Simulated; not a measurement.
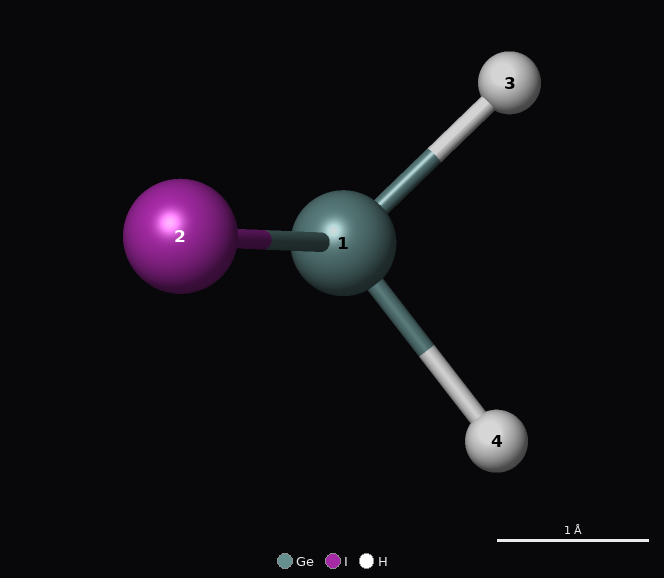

Source: calculation with the program.

Orthographic view with a scale bar. State: neutral, doublet. Geometry: moved along internal coordinates away from the minimum.

Give an XYZ file in the frame of the picture: x to the right, y up, z towards the viewer, origin at the mean of the atomic positions.

```xyz
4
GeH2I
Ge  -0.26   0.05  -0.51
I   -1.34   0.10   1.76
H    0.84   1.12  -0.70
H    0.76  -1.26  -0.55
```

Run time: the PBE-D4/def2-TZVPP run behind this (4 atoms in its input) needed 2.1 s of wall time on 4 threads (processor not recorded). The program was a development build.
